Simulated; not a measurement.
# Calculations on CH$_{5}$GaSi

### Relaxation

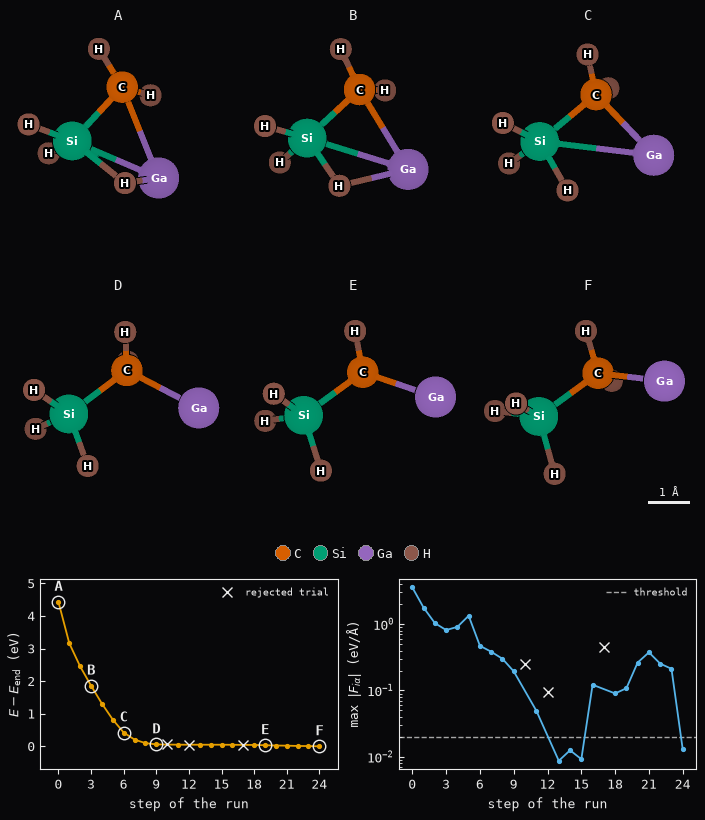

Frames of a relaxation of CH5GaSi, marked on the history of the run. The picture is a ball-and-stick view, seen at a tilt.

The run was meant to prepare an end point of a later path (hydrogen shift) calculation, from a guessed geometry; whether the relaxed structure still is that end point isn't judged here.

Method: RKS BHLYP/def2-SVP. Set-up: no spin polarisation; force threshold 0.02 eV/Å; at most 50 steps.

Question: Describe the path.

Answer: After 21 accepted moves (24 points after the start) the energy has fallen by 4.434 eV. The largest force component goes from 3.6 to 0.013 eV/Å. The line search rejected the trial steps at points 10, 12, 17 of the run, counted from 0. The forces were under the threshold at step 13 (counted from 0), but the run went on from there. The Ga atom moves most after the best rigid fit: 2.33 Å. Largest moves by element: Ga 2.33 Å, H 1.40 Å, C 0.56 Å, Si 0.20 Å. Some distances before and after: Ga–H 1.618 → 3.679 Å, Ga–Si 2.431 → 3.363 Å, C–Ga 2.501 → 2.050 Å, H–Si 1.836 → 1.488 Å. Bonds break, among them: Ga–H (1.62 → 3.68 Å). Among the angles between lasting bonds that change: Si–C–H 106.3° → 109.2°, C–Si–H 111.4° → 113.8°. From step 0 to 3: an H atom moves most (0.55 Å), energy −2.572 eV. From step 3 to 6: the Ga atom moves most (0.57 Å), energy −1.438 eV. From step 6 to 9: the Ga atom moves most (0.57 Å), energy −0.366 eV. From step 9 to 19: the Ga atom moves most (0.34 Å), energy −0.025 eV. From step 19 to 24: the Ga atom moves most (0.48 Å), energy −0.034 eV.

```json
{"step": "0", "E − E(0), eV": "0.0000", "largest force component, eV/Å": "3.5759", "note": ""}
{"step": "1", "E − E(0), eV": "-1.2721", "largest force component, eV/Å": "1.7750", "note": ""}
{"step": "2", "E − E(0), eV": "-1.9828", "largest force component, eV/Å": "1.0372", "note": ""}
{"step": "3", "E − E(0), eV": "-2.5717", "largest force component, eV/Å": "0.8144", "note": ""}
{"step": "4", "E − E(0), eV": "-3.1234", "largest force component, eV/Å": "0.9093", "note": ""}
{"step": "5", "E − E(0), eV": "-3.6131", "largest force component, eV/Å": "1.3378", "note": ""}
{"step": "6", "E − E(0), eV": "-4.0093", "largest force component, eV/Å": "0.4715", "note": ""}
{"step": "7", "E − E(0), eV": "-4.2274", "largest force component, eV/Å": "0.3838", "note": ""}
{"step": "8", "E − E(0), eV": "-4.3343", "largest force component, eV/Å": "0.3005", "note": ""}
{"step": "9", "E − E(0), eV": "-4.3748", "largest force component, eV/Å": "0.1943", "note": ""}
{"step": "10", "E − E(0), eV": "-4.3645", "largest force component, eV/Å": "0.2518", "note": "rejected"}
{"step": "11", "E − E(0), eV": "-4.3833", "largest force component, eV/Å": "0.0498", "note": ""}
{"step": "12", "E − E(0), eV": "-4.3827", "largest force component, eV/Å": "0.0941", "note": "rejected"}
{"step": "13", "E − E(0), eV": "-4.3843", "largest force component, eV/Å": "0.0087", "note": ""}
{"step": "14", "E − E(0), eV": "-4.3845", "largest force component, eV/Å": "0.0126", "note": ""}
{"step": "15", "E − E(0), eV": "-4.3846", "largest force component, eV/Å": "0.0092", "note": ""}
{"step": "16", "E − E(0), eV": "-4.3865", "largest force component, eV/Å": "0.1220", "note": ""}
{"step": "17", "E − E(0), eV": "-4.3822", "largest force component, eV/Å": "0.4502", "note": "rejected"}
{"step": "18", "E − E(0), eV": "-4.3915", "largest force component, eV/Å": "0.0902", "note": ""}
{"step": "19", "E − E(0), eV": "-4.3998", "largest force component, eV/Å": "0.1081", "note": ""}
{"step": "20", "E − E(0), eV": "-4.4084", "largest force component, eV/Å": "0.2635", "note": ""}
{"step": "21", "E − E(0), eV": "-4.4132", "largest force component, eV/Å": "0.3756", "note": ""}
{"step": "22", "E − E(0), eV": "-4.4221", "largest force component, eV/Å": "0.2538", "note": ""}
{"step": "23", "E − E(0), eV": "-4.4253", "largest force component, eV/Å": "0.2122", "note": ""}
{"step": "24", "E − E(0), eV": "-4.4341", "largest force component, eV/Å": "0.0130", "note": ""}
```

### Relaxation

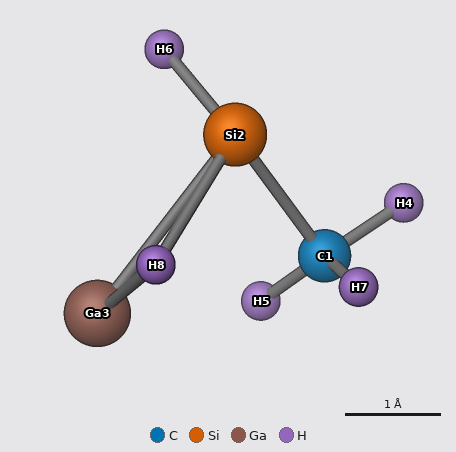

Starting structure of CH$_{5}$GaSi. The picture is a ball-and-stick view, seen at a tilt.

The run was meant to prepare an end point of a later path (hydrogen shift) calculation, from a guessed geometry; whether the relaxed structure still is that end point isn't judged here.

Computed with RKS BHLYP/def2-SVP.

The input:
```yaml
crystal:
  periodic: [false, false, false]
  atoms:
    - { symbol: C, position_ang: [-0.6299, -0.4362, -0.8237] }
    - { symbol: Si, position_ang: [0.7785, 0.2693, 0.1183] }
    - { symbol: Ga, position_ang: [-0.8907, -0.5988, 1.6583] }
    - { symbol: H, position_ang: [-0.6658, 0.1306, -1.8217] }
    - { symbol: H, position_ang: [-1.6079, -0.2116, -0.2804] }
    - { symbol: H, position_ang: [0.5082, 1.6727, 0.5299] }
    - { symbol: H, position_ang: [-0.01344, -1.3299, -0.92056] }
    - { symbol: H, position_ang: [0.5941, -1.1283, 1.2945] }
basis:
  gaussian: { orbitals: def2-SVP }
hamiltonian:
  xc: { name: BHLYP }
relax:
  f_tol: 0.02
  max_steps: 50
output:
  orbitals: {}
```

Command:
```bash
dft run input.yaml --threads 2 --pin off --max-ram 3072MiB --backend cpu --events-out ev --progress --plain --runs-dir out
```

Question: Predict the outcome.

Answer: The energy falls by 3.021 eV in 8 accepted moves (9 points after the start). The largest force component goes from 4.8 to 0.019 eV/Å. The line search rejected the trial step at point 6 of the run, counted from 0. The largest move after the best rigid fit is that of Ga3, 0.64 Å. By element the largest moves are Ga 0.64 Å, H 0.63 Å, Si 0.31 Å, C 0.13 Å. Some distances before and after: Ga3–H6 2.897 → 1.968 Å, Ga3–H8 1.618 → 1.968 Å, Ga3–H5 2.103 → 2.423 Å, Si2–Ga3 2.431 → 2.683 Å. Among the angles between lasting bonds that change: Ga3–Si2–H6 92.1° → 46.7°, H5–C1–H7 133.5° → 105.5°, Si2–C1–H7 85.8° → 107.1°. Cost: 15 s on 2 threads of Intel(R) Xeon(R) 6975P-C (Granite Rapids), with other jobs on the host, peak memory 0.2 GiB.

Step by step:

```json
{"step": "0", "E − E(0), eV": "0.0000", "largest force component, eV/Å": "4.7821", "note": ""}
{"step": "1", "E − E(0), eV": "-1.9690", "largest force component, eV/Å": "1.7338", "note": ""}
{"step": "2", "E − E(0), eV": "-2.6503", "largest force component, eV/Å": "0.9705", "note": ""}
{"step": "3", "E − E(0), eV": "-2.8884", "largest force component, eV/Å": "0.6401", "note": ""}
{"step": "4", "E − E(0), eV": "-2.9774", "largest force component, eV/Å": "0.2611", "note": ""}
{"step": "5", "E − E(0), eV": "-3.0138", "largest force component, eV/Å": "0.1667", "note": ""}
{"step": "6", "E − E(0), eV": "-2.9963", "largest force component, eV/Å": "0.3464", "note": "rejected"}
{"step": "7", "E − E(0), eV": "-3.0200", "largest force component, eV/Å": "0.0610", "note": ""}
{"step": "8", "E − E(0), eV": "-3.0206", "largest force component, eV/Å": "0.0327", "note": ""}
{"step": "9", "E − E(0), eV": "-3.0207", "largest force component, eV/Å": "0.0192", "note": ""}
```

Final geometry:

```xyz
8

C    -0.5384   -0.4559   -0.9072
Si    1.0527    0.1270    0.0730
Ga   -0.9571    0.0116    1.8462
H    -0.7009    0.2639   -1.7154
H    -1.5259   -0.5930   -0.4297
H     0.2784    1.2300    0.9186
H    -0.2987   -1.4198   -1.3669
H     0.7632   -0.7961    1.3361
```

After the run, drawn alike:

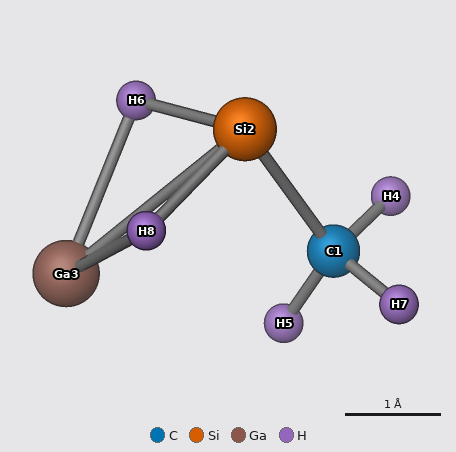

### Path

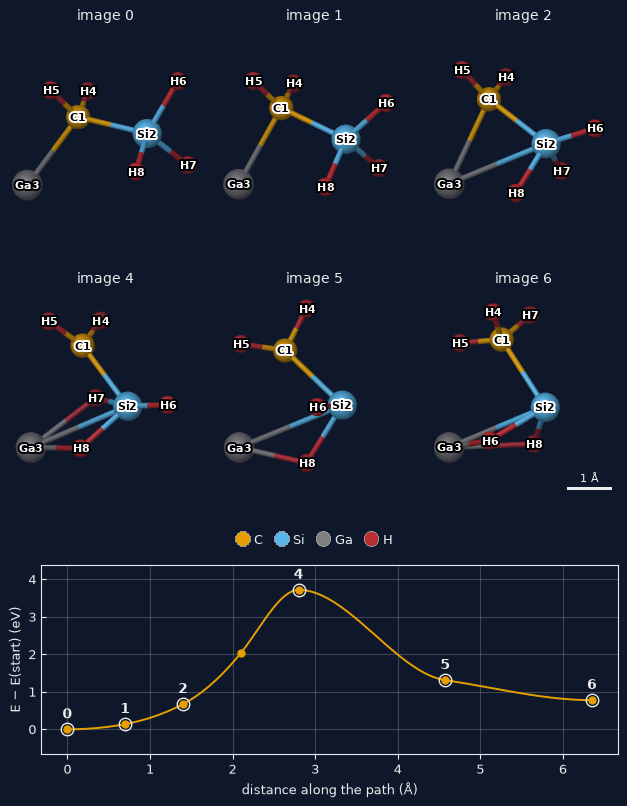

NEB run on CH5GaSi. Images are numbered from 0 (start) to 6 (end). A ball-and-stick model, seen at a tilt.

The calculation used RKS BHLYP/def2-SVP. Settings: 5 movable images; climbing image; force threshold 0.05 eV/Å; iteration limit 60; starting path through a guess of the saddle point.

### Describe the mechanism and the energy profile.

Forward barrier 3.72 eV, backward barrier 2.94 eV, with image 4 at the top; the reaction energy is +0.78 eV. Breaking: C1–Ga3 (2.05 → 2.70 at the top → 2.82 Å), Si2–H7 (1.49 → 1.66 at the top → 2.51 Å). Forming: C1–H7 (2.76 → 1.53 at the top → 1.09 Å). The band is converged. At the top, the vibrational analysis gives one imaginary mode (1532i cm⁻¹), as a transition state must have.
